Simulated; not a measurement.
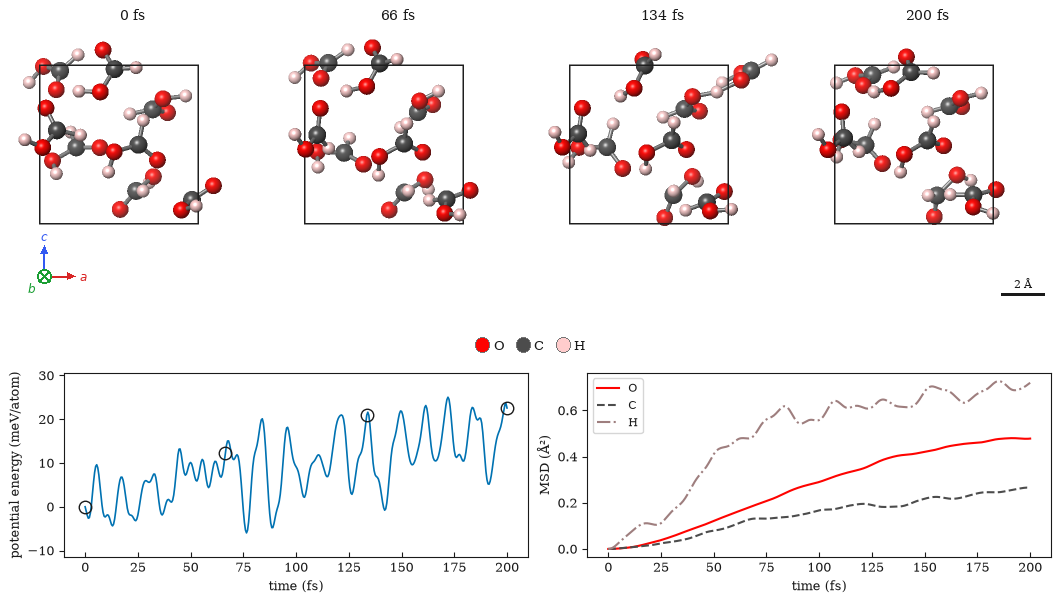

A Born-Oppenheimer molecular dynamics run of a periodic cell with 8 HCOOH at 1.516 g/cm³, 200 fs long. It starts from the last geometry of an earlier run, with fresh velocities. Frames and the history of the run. Style: ball-and-stick. Shown: the simulation cell, along the b axis. Atoms that leave the cell re-enter on the other side.

The calculation used an electronic-structure code, DFT PBEsol, scalar-relativistic, plane waves, PAW. Settings: plane-wave cutoff 420 eV; k-point mesh 1 × 1 × 1; Fermi-Dirac smearing 0.05 eV; low-accuracy preset; Nosé-Hoover thermostat (NVT); set temperature 500 K; time step 0.5 fs; thermostat time 100.0 fs.

What do the frames and curves show?

Answer. In the second half of the run the atoms are, in the root-mean-square, this far from where they began (common drift taken out): H 0.81 Å, O 0.64 Å, C 0.46 Å. The heavy atoms stay within a fraction of a molecule's size of their starting places; so short a run doesn't tell a liquid from a solid. Bond changes: one H–O bond forms at about 126 fs; one H–O bond breaks at about 149 fs. Over the second half the temperature averages 468 K (spread ±46 K). The potential energy in the second half lies on average 13.2 meV per atom above the first frame.

Limits of the set-up: the program's low-accuracy preset was used; the periodic images lie only 7.4 Å apart, so the values are limited by the cell's size.

The run took 14 min on 1 thread of Intel(R) Xeon(R) Platinum 8488C (Sapphire Rapids), with other jobs on the host, peak memory 0.51 GiB.
